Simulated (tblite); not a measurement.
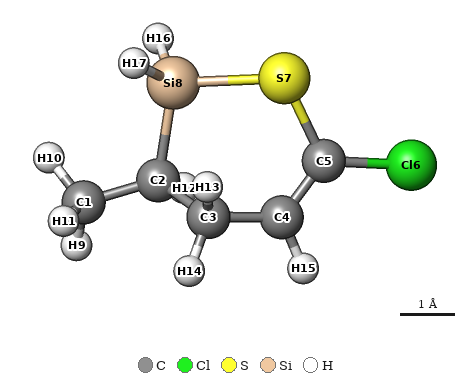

Figure 1. The structure as given in the input (ball-and-stick view, seen on its broad side; atoms are numbered from 1 in the order of the input). Bond lengths as drawn: C–C 1.33 to 1.53 Å, C–Cl 1.76 Å, C–H 1.09 to 1.14 Å, C–S 1.81 Å, C–Si 1.90 Å, H–Si 1.44 to 1.47 Å and S–Si 2.17 Å.

**Run report: C$_{5}$H$_{9}$ClSSi, geometry relaxation (part 1 of 2)**

System: C$_{5}$H$_{9}$ClSSi.
Method: GFN2-xTB geometry optimisation, gas phase (tblite 0.8.0).

It belongs to a series of runs on one base structure; here: constitutional isomer.

The input:
```
{"job": {"kind": "relax", "xc": "GFN2-xTB", "basis": "xTB"}, "charge": 0, "multiplicity": 1}
C     -2.074400     0.509800    -0.354500
C     -0.618700     0.328500    -0.339800
C     -0.122400    -1.044500     0.109600
C      1.199700    -1.352600    -0.449100
C      2.338600    -0.789500    -0.062000
Cl     3.890200    -1.216500    -0.764300
S      2.186500     0.489500     1.206500
Si     0.296200     1.491900     0.856800
H     -2.418800     0.278600    -1.403200
H     -2.313300     1.609600    -0.228600
H     -2.665700    -0.077200     0.367200
H     -0.118000     0.494700    -1.323600
H     -0.043000    -1.043700     1.242100
H     -0.876800    -1.845300    -0.093800
H      1.238400    -2.128100    -1.216200
H      0.479100     2.798400     0.278300
H     -0.384600     1.508500     2.164600
```

The first line tells a small driver script what to run in tblite; the rest is the geometry in Å.

Run as:
```bash
OMP_NUM_THREADS=1 python <driver script> task.json out
```

What the program printed:
```
step      E/eV     max force
  0    -675.01157    2.897
  1    -675.25884    0.827
  2    -675.31800    0.686
  3    -675.39883    0.596
  4    -675.42604    0.330
  5    -675.44067    0.267
  6    -675.45256    0.313
  7    -675.46663    0.378
  8    -675.48097    0.397
  9    -675.49475    0.322
 10    -675.50493    0.245
 11    -675.51274    0.200
 12    -675.51985    0.206
 13    -675.52650    0.226
 14    -675.53365    0.242
 15    -675.54083    0.246
 16    -675.54703    0.241
 17    -675.55250    0.244
 18    -675.55780    0.167
 19    -675.56311    0.196
 20    -675.56826    0.170
 21    -675.57291    0.233
 22    -675.57715    0.195
 23    -675.58097    0.151
 24    -675.58400    0.134
 25    -675.58644    0.130
 26    -675.58896    0.144
 27    -675.59189    0.153
 28    -675.59513    0.139
 29    -675.59840    0.153
 30    -675.60178    0.178
 31    -675.60561    0.157
 32    -675.60972    0.186
 33    -675.61309    0.148
 34    -675.61507    0.109
 35    -675.61616    0.088
 36    -675.61706    0.112
 37    -675.61820    0.132
 38    -675.61954    0.102
 39    -675.62141    0.080
 40    -675.62209    0.071
 41    -675.62311    0.062
 42    -675.62362    0.062
 43    -675.62411    0.053
 44    -675.62453    0.048
 45    -675.62493    0.048
 46    -675.62522    0.047
 47    -675.62545    0.038
 48    -675.62566    0.037
 49    -675.62587    0.037
 50    -675.62609    0.032
 51    -675.62628    0.033
 52    -675.62645    0.028
 53    -675.62661    0.026
 54    -675.62675    0.028
 55    -675.62687    0.026
 56    -675.62695    0.021
 57    -675.62701    0.020
 58    -675.62708    0.025
 59    -675.62716    0.030
 60    -675.62727    0.027
 61    -675.62737    0.025
 62    -675.62747    0.024
 63    -675.62760    0.037
 64    -675.62777    0.040
 65    -675.62794    0.031
 66    -675.62810    0.032
 67    -675.62826    0.032
 68    -675.62845    0.045
 69    -675.62870    0.042
 70    -675.62892    0.036
 71    -675.62909    0.038
 72    -675.62927    0.041
 73    -675.62953    0.060
 74    -675.62988    0.063
 75    -675.63025    0.051
 76    -675.63056    0.043
 77    -675.63086    0.049
 78    -675.63121    0.062
 79    -675.63161    0.051
 80    -675.63195    0.048
 81    -675.63217    0.042
 82    -675.63234    0.060
 83    -675.63253    0.044
 84    -675.63274    0.020
 85    -675.63280    0.017
 86    -675.63285    0.019
 87    -675.63290    0.016
 88    -675.63297    0.014
 89    -675.63303    0.016
 90    -675.63309    0.017
 91    -675.63314    0.023
 92    -675.63319    0.026
 93    -675.63327    0.027
 94    -675.63339    0.022
 95    -675.63355    0.025
 96    -675.63371    0.029
 97    -675.63386    0.028
 98    -675.63398    0.027
 99    -675.63410    0.029
100    -675.63427    0.031
101    -675.63446    0.036
102    -675.63462    0.029
103    -675.63471    0.019
104    -675.63477    0.017
105    -675.63483    0.025
106    -675.63491    0.022
107    -675.63502    0.019
108    -675.63507    0.020
109    -675.63511    0.015
110    -675.63515    0.014
111    -675.63518    0.013
112    -675.63521    0.013
113    -675.63522    0.009
```

Trajectory as extended XYZ (Å, eV, eV/Å), 13 of the 114 frames kept, from step=0 to step=113:
```
17
Properties=species:S:1:pos:R:3:forces:R:3 step=0 energy=-675.01157
C    -2.0744    0.5098   -0.3545   -2.0720   1.2180  -1.6170
C    -0.6187    0.3285   -0.3398    2.5760   0.2010   0.2860
C    -0.1224   -1.0445    0.1096   -1.2170  -1.0440   1.5320
C     1.1997   -1.3526   -0.4491    0.6060  -1.0610  -0.8030
C     2.3386   -0.7895   -0.0620   -0.4530   0.5750   0.2140
Cl    3.8902   -1.2165   -0.7643   -0.7430   0.4190   0.5510
S     2.1865    0.4895    1.2065    0.8910  -0.1170  -0.1880
Si    0.2962    1.4919    0.8568   -0.1470  -0.2280   0.3050
H    -2.4188    0.2786   -1.4032   -0.1690  -0.0650   1.0670
H    -2.3133    1.6096   -0.2286    0.0210  -1.1830   0.0700
H    -2.6657   -0.0772    0.3672    0.5650   0.3100  -0.3110
H    -0.1180    0.4947   -1.3236   -0.8300  -0.0020   0.1930
H    -0.0430   -1.0437    1.2421   -0.0730  -0.0880  -0.8420
H    -0.8768   -1.8453   -0.0938    0.6210   0.4940  -0.2800
H     1.2384   -2.1281   -1.2162    0.0320   0.2140   0.1260
H     0.4791    2.7984    0.2783    0.1630   0.3400  -0.0880
H    -0.3846    1.5085    2.1646    0.2280   0.0180  -0.2160
17
Properties=species:S:1:pos:R:3:forces:R:3 step=9 energy=-675.49475
C    -2.0847    0.5384   -0.3916    0.1350  -0.0290   0.0000
C    -0.5661    0.3329   -0.3281   -0.0430  -0.1190   0.0470
C    -0.1797   -1.0968    0.1269    0.1390  -0.0630  -0.0880
C     1.1714   -1.4137   -0.4304    0.1240   0.0850   0.0330
C     2.2502   -0.7426   -0.0389    0.0490   0.0940   0.0390
Cl    3.8179   -1.0977   -0.6717   -0.0140  -0.0120  -0.0380
S     2.2766    0.5575    1.1700    0.0740  -0.1650  -0.0460
Si    0.3590    1.4933    0.8624   -0.3100   0.0740  -0.0460
H    -2.4646    0.2359   -1.3680   -0.0190  -0.0750   0.1270
H    -2.3397    1.5883   -0.2511   -0.0230  -0.1090   0.0380
H    -2.5783   -0.0606    0.3740    0.0140   0.1940  -0.0360
H    -0.1712    0.4747   -1.3433   -0.0320  -0.0220   0.0970
H    -0.1011   -1.1384    1.2232   -0.2400   0.0020  -0.1220
H    -0.9037   -1.8489   -0.1908   -0.0050   0.1270  -0.0910
H     1.2646   -2.1492   -1.2173   -0.0120  -0.0080   0.1160
H     0.5505    2.8236    0.3009    0.0760   0.0200  -0.0120
H    -0.3079    1.5154    2.1639    0.0880   0.0060  -0.0170
17
Properties=species:S:1:pos:R:3:forces:R:3 step=19 energy=-675.56311
C    -2.0890    0.5249   -0.3608    0.1870  -0.0090   0.0570
C    -0.5674    0.3363   -0.3271   -0.0050  -0.1020   0.0110
C    -0.2005   -1.1105    0.0778    0.0460   0.0410  -0.1460
C     1.1917   -1.4160   -0.3834    0.0150   0.0430  -0.0460
C     2.2574   -0.7069   -0.0260    0.0430  -0.0730   0.0460
Cl    3.8211   -1.0619   -0.6847   -0.0640  -0.0120   0.0380
S     2.2846    0.5847    1.1708    0.0140   0.0340   0.0110
Si    0.3526    1.5156    0.8574    0.0250  -0.0940  -0.1270
H    -2.4986    0.1267   -1.2881   -0.0210   0.0000   0.0720
H    -2.3377    1.5791   -0.2913   -0.0880   0.0380  -0.0780
H    -2.5639    0.0083    0.4723    0.0740   0.0690  -0.0090
H    -0.1809    0.4767   -1.3479   -0.0960   0.1010   0.1320
H    -0.2924   -1.2213    1.1645    0.0380  -0.0390  -0.0710
H    -0.8891   -1.8115   -0.3963   -0.0150   0.0000   0.0310
H     1.3213   -2.1909   -1.1265   -0.0230   0.0200   0.0600
H     0.6214    2.8354    0.2903   -0.0670  -0.0570   0.0030
H    -0.2376    1.5433    2.1890   -0.0630   0.0410   0.0140
17
Properties=species:S:1:pos:R:3:forces:R:3 step=28 energy=-675.59513
C    -2.0861    0.5327   -0.3208    0.1080  -0.0140   0.0590
C    -0.5690    0.3459   -0.3256    0.0180  -0.0730  -0.0090
C    -0.2049   -1.1178    0.0073    0.0190   0.0540  -0.0320
C     1.2105   -1.4139   -0.3816   -0.0320   0.0200  -0.0530
C     2.2712   -0.7114    0.0050    0.0030  -0.0650  -0.0820
Cl    3.8330   -1.0888   -0.6532   -0.0410   0.0030   0.1330
S     2.3049    0.6020    1.1817   -0.0750  -0.0300  -0.0600
Si    0.3592    1.5000    0.8667    0.0170  -0.0280  -0.0970
H    -2.5219    0.0319   -1.1847   -0.0600  -0.0120   0.1010
H    -2.3519    1.5849   -0.3615    0.0120   0.0390  -0.0630
H    -2.5162    0.1160    0.5871   -0.0170  -0.0120  -0.0230
H    -0.2153    0.5603   -1.3435   -0.0080  -0.0810   0.0550
H    -0.3507   -1.2971    1.0778    0.0040   0.0430   0.0150
H    -0.8726   -1.7979   -0.5277    0.0480   0.0450  -0.0140
H     1.3652   -2.2257   -1.0787    0.0300   0.0660  -0.0210
H     0.5912    2.8039    0.2602    0.0100   0.0640  -0.0110
H    -0.2535    1.5869    2.1815   -0.0370  -0.0210   0.1000
17
Properties=species:S:1:pos:R:3:forces:R:3 step=38 energy=-675.61954
C    -2.0834    0.5395   -0.2730    0.0420  -0.0090  -0.0110
C    -0.5726    0.3471   -0.3335    0.0480  -0.0320  -0.0290
C    -0.1966   -1.1179   -0.0534    0.0010  -0.0020   0.0100
C     1.2243   -1.4101   -0.4265   -0.0190   0.0440   0.0190
C     2.2740   -0.7222    0.0111    0.0350  -0.0500  -0.0140
Cl    3.8689   -1.1463   -0.5166   -0.0120   0.0000   0.0140
S     2.2845    0.6078    1.1716   -0.0580  -0.0270  -0.0180
Si    0.3417    1.5078    0.8583    0.0800  -0.0540  -0.0340
H    -2.5763   -0.0611   -1.0337   -0.0380  -0.0390  -0.0240
H    -2.3365    1.5815   -0.4438   -0.0510   0.0320   0.0140
H    -2.4676    0.2424    0.6989   -0.0240   0.0220   0.0260
H    -0.2413    0.5738   -1.3528   -0.0370   0.0080  -0.0530
H    -0.3552   -1.3355    1.0081   -0.0050  -0.0050   0.0150
H    -0.8537   -1.7745   -0.6272    0.0090  -0.0110   0.0130
H     1.3972   -2.2241   -1.1187    0.0150   0.0920   0.0390
H     0.5575    2.8121    0.2438    0.0200   0.0480   0.0140
H    -0.2721    1.5917    2.1775   -0.0050  -0.0180   0.0200
17
Properties=species:S:1:pos:R:3:forces:R:3 step=47 energy=-675.62545
C    -2.0895    0.5422   -0.2649   -0.0070  -0.0110   0.0070
C    -0.5791    0.3489   -0.3532    0.0190   0.0020   0.0010
C    -0.1935   -1.1123   -0.0637    0.0080  -0.0130  -0.0060
C     1.2303   -1.3966   -0.4327   -0.0010   0.0040   0.0040
C     2.2845   -0.7305    0.0256   -0.0090   0.0070   0.0120
Cl    3.8812   -1.1724   -0.4784   -0.0120   0.0140   0.0000
S     2.2811    0.5949    1.1888   -0.0170  -0.0040  -0.0040
Si    0.3498    1.5025    0.8369    0.0120   0.0070   0.0260
H    -2.5995   -0.0901   -0.9896   -0.0110  -0.0010  -0.0090
H    -2.3550    1.5776   -0.4653    0.0000  -0.0170  -0.0060
H    -2.4538    0.2841    0.7259   -0.0070  -0.0040   0.0260
H    -0.2749    0.5694   -1.3822    0.0120   0.0040  -0.0170
H    -0.3541   -1.3281    0.9991    0.0160   0.0290  -0.0180
H    -0.8415   -1.7808   -0.6341   -0.0080   0.0050  -0.0020
H     1.4113   -2.1927   -1.1405   -0.0190   0.0070   0.0090
H     0.5655    2.8262    0.2610    0.0310  -0.0150  -0.0110
H    -0.2696    1.5699    2.1573   -0.0090  -0.0130  -0.0120
17
Properties=species:S:1:pos:R:3:forces:R:3 step=56 energy=-675.62695
C    -2.0915    0.5382   -0.2631   -0.0060   0.0050   0.0030
C    -0.5804    0.3531   -0.3618    0.0060   0.0020   0.0070
C    -0.1923   -1.1057   -0.0663    0.0090  -0.0100   0.0050
C     1.2297   -1.3909   -0.4366    0.0030  -0.0100   0.0050
C     2.2836   -0.7311    0.0309   -0.0020   0.0090  -0.0020
Cl    3.8808   -1.1675   -0.4737    0.0020   0.0040  -0.0020
S     2.2755    0.5851    1.2033   -0.0130  -0.0160   0.0040
Si    0.3515    1.4994    0.8340    0.0070   0.0110   0.0090
H    -2.6053   -0.1014   -0.9792    0.0040   0.0010  -0.0030
H    -2.3630    1.5704   -0.4691   -0.0100   0.0010  -0.0070
H    -2.4470    0.2861    0.7329    0.0010  -0.0050   0.0110
H    -0.2812    0.5747   -1.3921    0.0030  -0.0060  -0.0040
H    -0.3443   -1.3056    1.0006   -0.0060  -0.0120  -0.0130
H    -0.8439   -1.7792   -0.6266    0.0030   0.0050   0.0110
H     1.4084   -2.1843   -1.1474   -0.0050   0.0060  -0.0090
H     0.5968    2.8167    0.2570    0.0040   0.0020   0.0020
H    -0.2844    1.5540    2.1472   -0.0020   0.0140  -0.0140
```

Time and hardware: the GFN2-xTB geometry optimisation behind this (17 atoms in its input) took 1.9 s on one thread of Arm Neoverse N1, with a peak memory of 0.18 GiB. The host was shared with other jobs, which can slow a run.
